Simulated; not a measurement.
## Run report: P2H4, geometry relaxation

The run: geometry relaxation of P2H4, SMILES PP. Method and program: r2SCAN/def2-SVP, RKS.

The geometry comes from this level: PBE0-D4/def2-TZVP. Figures and captions count atoms from 1; the log counts them from 0 in places.

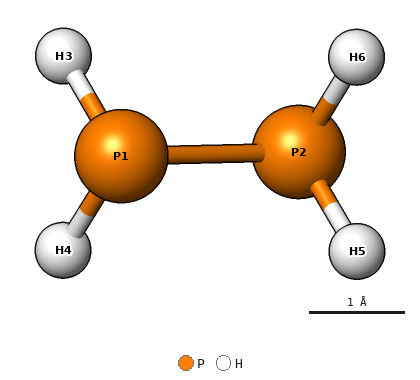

Figure 1. The input geometry (ball-and-stick view, seen on its broad side; atoms are numbered from 1 in the order of the input). Bond lengths as drawn: H–P 1.42 Å and P–P 2.23 Å.

Input
```yaml
crystal:
  periodic: [false, false, false]
  atoms:
    - {symbol: P, position_ang: [0.365100, -1.048800, -0.082300]}
    - {symbol: P, position_ang: [-0.365200, 1.049100, 0.078100]}
    - {symbol: H, position_ang: [-0.497000, -1.521600, 0.945000]}
    - {symbol: H, position_ang: [-0.572100, -1.392900, -1.094900]}
    - {symbol: H, position_ang: [0.502800, 1.524600, -0.942900]}
    - {symbol: H, position_ang: [0.566400, 1.389600, 1.097000]}
basis:
  gaussian:
    orbitals: def2-SVP
total_charge: 0
hamiltonian:
  xc: r2scan
relax: {}
```

Command:
```bash
dft run input.yaml --threads 1 --pin off --max-ram 3480MiB --events-out events.jsonl --progress --plain --runs-dir runs
```

What the program printed
```
The last accepted step is kept in runs//last_step.txt (removed where the run ends without a failure and the disk answers)
Functional definition: r2SCAN
  name "r2SCAN"
  parameter k0 = 0.174
  parameter k1 = 0.065
  parameter a1 = 4.9479
  exchange = r2scan_x(k0 = k0, k1 = k1, a1 = a1)
  correlation = r2scan_c
646 factors; their error is unknown
mean field evaluation 1: about -18634.6771 eV, gradient 1.0e1 eV
mean field evaluation 2: about -18634.9604 eV, gradient 5.8e0 eV
mean field evaluation 4: about -18635.0697 eV, gradient 3.5e-1 eV
mean field evaluation 8: about -18635.0597 eV, gradient 2.0e-3 eV
mean field -18635.05966450 eV, -684.8258113731 hartree, gradient 1.9e-5 eV, S^2 0.000000; 0 other end points of the search recorded, 0 dependent functions left out
the calculation of the forces begins
reference -18635.05967229 eV, -684.8258116594 hartree; 17, 17 occupied and 39, 39 virtual orbitals, 646 factors
relax step   1: F+E_penalty+E_count = -18635.05966450 eV  Δ(F+E_penalty+E_count) = +0.000e0 eV  max|allowed force component| = 3.732e-1 eV/Å  Δτ_max = 0.0000 Å  (23 SCF iters, accepted)
these checks for a lower state are left out or cut short: starts, cluster_reference, orbital_swaps, neighbouring_geometries, increment
646 factors; their error is unknown
mean field evaluation 16: about -18635.0671 eV, gradient 3.1e-2 eV
mean field -18635.06707248 eV, -684.8260836116 hartree, gradient 4.2e-5 eV, S^2 0.000000; 0 other end points of the search recorded, 0 dependent functions left out
the calculation of the forces begins
reference -18635.06708029 eV, -684.8260838984 hartree; 17, 17 occupied and 39, 39 virtual orbitals, 646 factors
relax step   2: F+E_penalty+E_count = -18635.06707248 eV  Δ(F+E_penalty+E_count) = -7.408e-3 eV  max|allowed force component| = 1.265e-1 eV/Å  Δτ_max = 0.0098 Å  (23 SCF iters, accepted)
these checks for a lower state are left out or cut short: starts, cluster_reference, orbital_swaps, neighbouring_geometries, increment
646 factors; their error is unknown
mean field -18635.06791931 eV, -684.8261147319 hartree, gradient 4.1e-5 eV, S^2 0.000000; 0 other end points of the search recorded, 0 dependent functions left out
the calculation of the forces begins
reference -18635.06792712 eV, -684.8261150188 hartree; 17, 17 occupied and 39, 39 virtual orbitals, 646 factors
relax step   3: F+E_penalty+E_count = -18635.06791931 eV  Δ(F+E_penalty+E_count) = -8.468e-4 eV  max|allowed force component| = 1.287e-2 eV/Å  Δτ_max = 0.0047 Å  (24 SCF iters, accepted)
these checks for a lower state are left out or cut short: starts, cluster_reference, orbital_swaps, neighbouring_geometries, increment
646 factors; their error is unknown
mean field -18635.06797157 eV, -684.8261166526 hartree, gradient 4.0e-5 eV, S^2 0.000000; 0 other end points of the search recorded, 0 dependent functions left out
the calculation of the forces begins
reference -18635.06797939 eV, -684.8261169397 hartree; 17, 17 occupied and 39, 39 virtual orbitals, 646 factors
relax step   4: F+E_penalty+E_count = -18635.06797157 eV  Δ(F+E_penalty+E_count) = -5.227e-5 eV  max|allowed force component| = 7.832e-4 eV/Å  Δτ_max = 0.0027 Å  (18 SCF iters, accepted)
646 factors; their error is unknown
mean field evaluation 32: about -18635.0766 eV, gradient 7.7e-1 eV
```

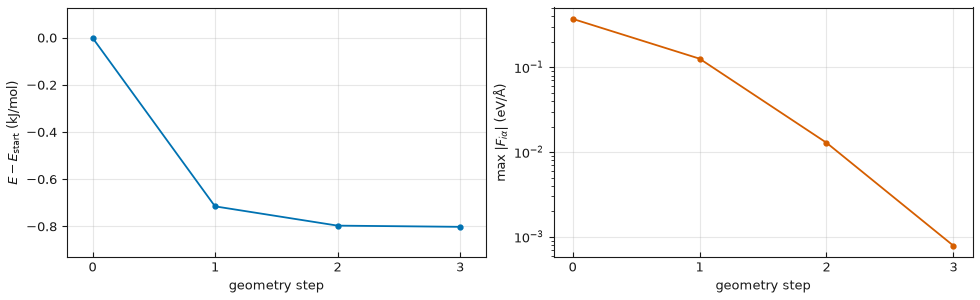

Figure 2. Progress of the relaxation, step by step (the first geometry is step 0 here and step 1 in the log). The largest moves after the best rigid fit, 0.014 Å, are those of P1 and P2. By element the largest moves are P 0.014 Å, H 0.012 Å. Among the contacts that change: P1–P2 2.227 → 2.255 Å, P1–H3 1.422 → 1.432 Å. After 3 geometry steps the energy has fallen by 0.80 kJ/mol. Largest force component: 0.37 eV/Å at the start, 0.00078 eV/Å at the end. (Atoms are counted from 1 in the order of the input.)

```
mean field -18635.06797157 eV, -684.8261166526 hartree, gradient 4.0e-5 eV, S^2 0.000000; 1 other end points of the search recorded, 0 dependent functions left out
the calculation of the forces begins
reference -18635.06797939 eV, -684.8261169397 hartree; 17, 17 occupied and 39, 39 virtual orbitals, 646 factors
Total energy: -18635.06797939 eV, -684.8261169397 hartree
Atom 0 at     0.371795    -1.061427    -0.082968 Å, force    -0.000346    -0.000783     0.000177 eV/Å
Atom 1 at    -0.371913     1.061650     0.079526 Å, force     0.000383     0.000762     0.000270 eV/Å
Atom 2 at    -0.501900    -1.532178     0.948686 Å, force     0.000109    -0.000032    -0.000237 eV/Å
Atom 3 at    -0.576215    -1.402411    -1.099964 Å, force     0.000352     0.000095     0.000002 eV/Å
Atom 4 at     0.506629     1.534703    -0.946954 Å, force    -0.000359    -0.000108     0.000026 eV/Å
Atom 5 at     0.571604     1.399664     1.101674 Å, force    -0.000140     0.000066    -0.000238 eV/Å
Dipole moment:     0.000026    -0.000051     0.000785 e Å
```

Trajectory as extended XYZ (Å, eV, eV/Å), 4 frames, from step=1 to step=4
```
6
Properties=species:S:1:pos:R:3:forces:R:3 step=1 energy=-18635.05966
P     0.3651   -1.0488   -0.0823    0.3717  -0.1946  -0.0258
P    -0.3652    1.0491    0.0781   -0.3732   0.1940   0.0248
H    -0.4970   -1.5216    0.9450   -0.1247  -0.0630   0.1343
H    -0.5721   -1.3929   -1.0949   -0.1342  -0.0463  -0.1320
H     0.5028    1.5246   -0.9429    0.1260   0.0639  -0.1343
H     0.5664    1.3896    1.0970    0.1345   0.0462   0.1331
6
Properties=species:S:1:pos:R:3:forces:R:3 step=2 energy=-18635.06707
P     0.3694   -1.0576   -0.0829    0.1261  -0.0546  -0.0077
P    -0.3695    1.0579    0.0789   -0.1265   0.0545   0.0077
H    -0.5003   -1.5293    0.9470   -0.0430  -0.0196   0.0489
H    -0.5752   -1.4003   -1.0977   -0.0463  -0.0132  -0.0480
H     0.5058    1.5323   -0.9449    0.0432   0.0197  -0.0493
H     0.5699    1.3971    1.0997    0.0465   0.0133   0.0483
6
Properties=species:S:1:pos:R:3:forces:R:3 step=3 energy=-18635.06792
P     0.3728   -1.0609   -0.0831   -0.0129   0.0020   0.0003
P    -0.3729    1.0612    0.0793    0.0128  -0.0022   0.0002
H    -0.5012   -1.5297    0.9492    0.0011  -0.0078  -0.0025
H    -0.5759   -1.4000   -1.1000    0.0017  -0.0085   0.0011
H     0.5063    1.5324   -0.9474   -0.0014   0.0078   0.0024
H     0.5709    1.3971    1.1019   -0.0014   0.0086  -0.0015
6
Properties=species:S:1:pos:R:3:forces:R:3 step=4 energy=-18635.06797
P     0.3718   -1.0614   -0.0830   -0.0003  -0.0008   0.0002
P    -0.3719    1.0616    0.0795    0.0004   0.0008   0.0003
H    -0.5019   -1.5322    0.9487    0.0001   0.0000  -0.0002
H    -0.5762   -1.4024   -1.1000    0.0004   0.0001   0.0000
H     0.5066    1.5347   -0.9470   -0.0004  -0.0001   0.0000
H     0.5716    1.3997    1.1017   -0.0001   0.0001  -0.0002
```

Key numbers

| quantity | value |
| --- | --- |
| outcome | converged |
| total energy | −684.826117 hartree |
| basis functions | 56 |
| largest force | 0.001 eV/Å |
| SCF solution under orbital rotations | stable |
| dipole moment | 0.00 D |
| hardware | 1 thread of Arm Neoverse V1, 24 GiB of memory available, shared host |
| wall time | 9.6 s |
| peak memory | 0.11 GiB |
